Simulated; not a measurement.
Single-point calculation of ThB

- system: ThB (P-6m2, 2 atoms in the cell)
- method: DFT, r2SCAN, plane waves, PAW

The structure was built on a prototype by a generator; it need not be a known phase.

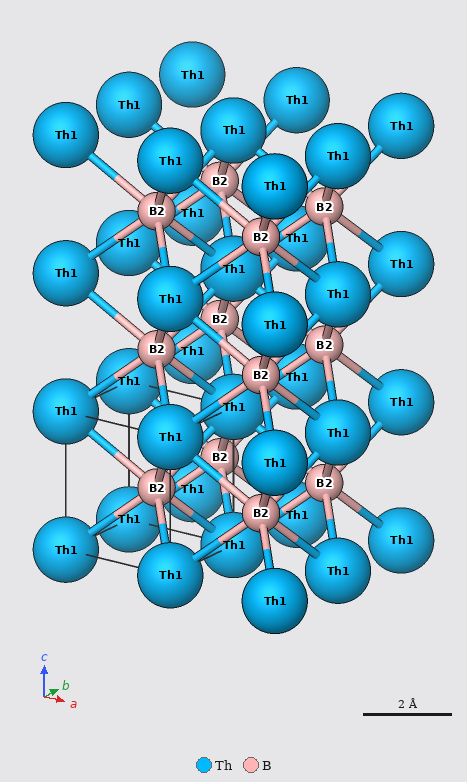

*The structure (ball-and-stick view of the cell of the calculation, repeated 2 × 2 × 3, seen slightly off an axis; atoms are numbered from 1 in the order of the input).*

Near neighbours in the crystal (not all of them lie inside the picture): Th has 6 B at 2.75 Å; B has 6 Th at 2.75 Å.

**Input**
```yaml
crystal:
  lattice:
    - [3.861266175015, -1.077350128954e-10, 0.0]
    - [-1.930633087414, 3.343954598391, 0.0]
    - [0.0, 0.0, 3.2110922719]
  atoms:
    - { symbol: Th, position: [-3.700743415525e-17, 0.0, 0.0], spin: 2.0 }
    - { symbol: B, position: [0.6666666666667, 0.3333333333333, 0.5] }
basis:
  ecutwfc: 500
  ecutrho_ratio: 4
kpoints:
  mp_grid: { grid: [10, 10, 10] }
hamiltonian:
  xc: r2scan
scf:
  occupations: { method: gaussian, width: 0.05 }
  max_iter: 50
output:
  forces: true
  stress: true
```

Hardware: 2 threads of Arm Neoverse V1, 24 GiB of memory available, shared host.

Launch command:
```bash
dft run input.yaml --threads 2 --pin off --max-ram 3072MiB --backend cpu --events-out ev --progress --plain --runs-dir out
```

**Output**
```
Error: inconsistent input (magnetization.spin_polarized): false but per-atom `spin:`, `per_species`, `initial_magnetization`, `magnetic_field`, or `spin_locking` is set
```

**Outcome**

- outcome: refused by the program
- space group (tolerance 0.01 Å): P-6m2 (187)

The input was spoiled on purpose: a moment without spin polarisation (`magnetization` and `crystal.atoms[0].spin`). The program refused the input: “inconsistent input (magnetization.spin_polarized): false but per-atom `spin:`, `per_species`, `initial_magnetization`, `magnetic_field`, or `spin_locking` is set”

The run behind this (2 atoms in its input) lasted 0.03 s of wall time on 2 threads of Arm Neoverse V1. The machine was shared with other jobs. The program was a development build.
